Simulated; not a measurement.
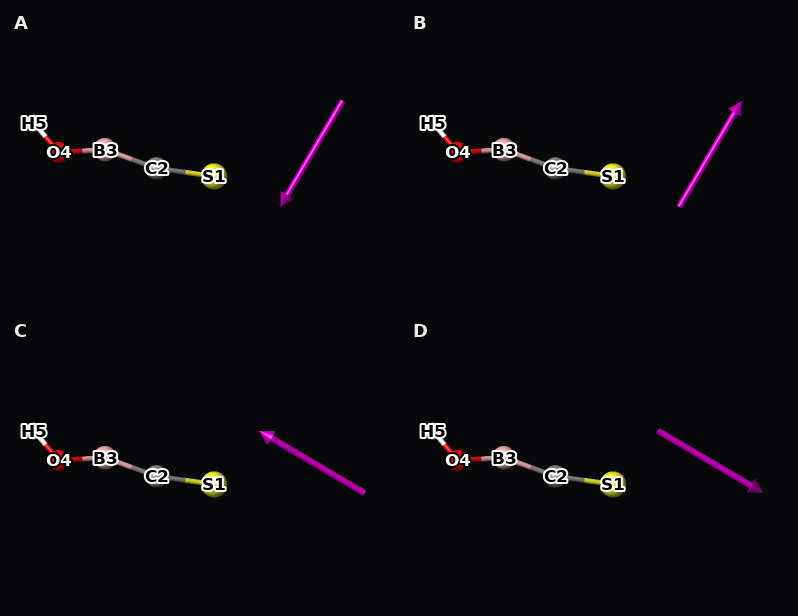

The same molecule four times, each with an arrow. Computed geometry: PBE-D4/def2-SVP optimisation. No frequency run is at hand to confirm it as a minimum. Method: RKS PBE-D4/def2-SVP.

### Which arrow points along the dipole moment, from the negative to the positive end?

C. The dipole moment is 2.86 D; it points from the side of S1 to the side of H5 (the outermost atoms at the two ends).

Run time: the run behind this (5 atoms in its input) took 17 s of wall time on 2 threads of Arm Neoverse V1. The host was shared with other jobs. The program was a development build.
